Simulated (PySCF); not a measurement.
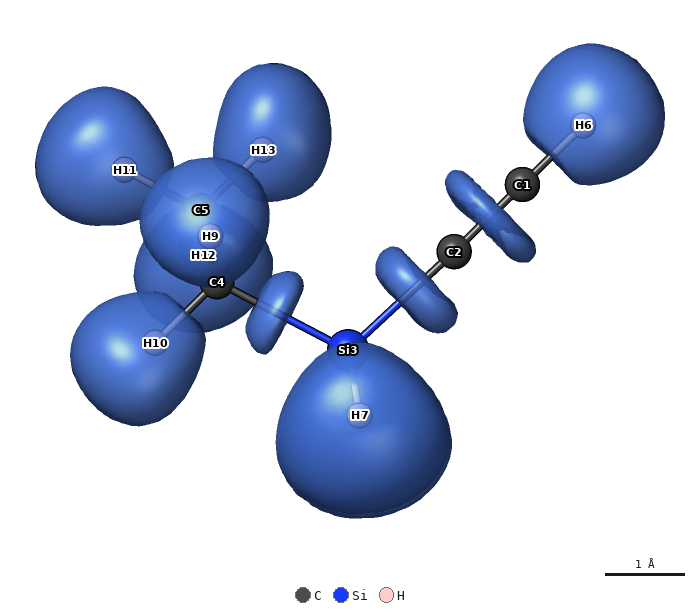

Figure 1: C₄H₈Si. Isosurface of the ELF at 0.85 (blue), seen at a tilt. Only the valence region is drawn (cores and ρ < 0.01 e/Å³ removed).

Geometry: PBE0-D3(BJ)/def2-SVP.

The calculation used PBE0/pcSseg-1, SCF density, gas phase, non-relativistic in PySCF 2.14.0.

Input

```
{"job": {"kind": "nmr", "xc": "PBE0", "basis": "pcSseg-1"}, "charge": 0, "multiplicity": 1}
C      2.369141     1.454181     0.170094
C      1.682961     0.454807     0.059250
Si     0.607520    -1.032121    -0.085143
C     -0.997429    -0.736810     0.852778
C     -1.784586     0.479010     0.372890
H      2.979968     2.334308     0.266056
H      1.343347    -2.206855     0.471827
H      0.341276    -1.273491    -1.536477
H     -0.735386    -0.636176     1.920327
H     -1.604211    -1.655775     0.774542
H     -2.695053     0.634639     0.972484
H     -2.097385     0.369355    -0.677851
H     -1.182137     1.398504     0.440327
```

Launched as:

```sh
OMP_NUM_THREADS=1 python probes_run.py task.json out
```

### Identify the bonds, lone pairs and shells in this picture.

The surface consists of two regions between bonded C–C atoms (shared pairs), two regions between bonded C–Si atoms (shared pairs) and eight regions around hydrogen nuclei.

Values along some short contacts:
C–C (1.22 Å): the ELF peaks at about 0.85 between the atoms; a short, multiple covalent bond. C–Si (1.84 Å): the ELF peaks at about 0.95 between the atoms, as expected for a shared electron pair.

Cost: the PBE0/pcSseg-1 NMR shielding run behind this (13 atoms in its input) needed 15 s (wall time) on one thread of Arm Neoverse V1, with a peak memory of 0.65 GiB. The host was shared, so the time is rough.
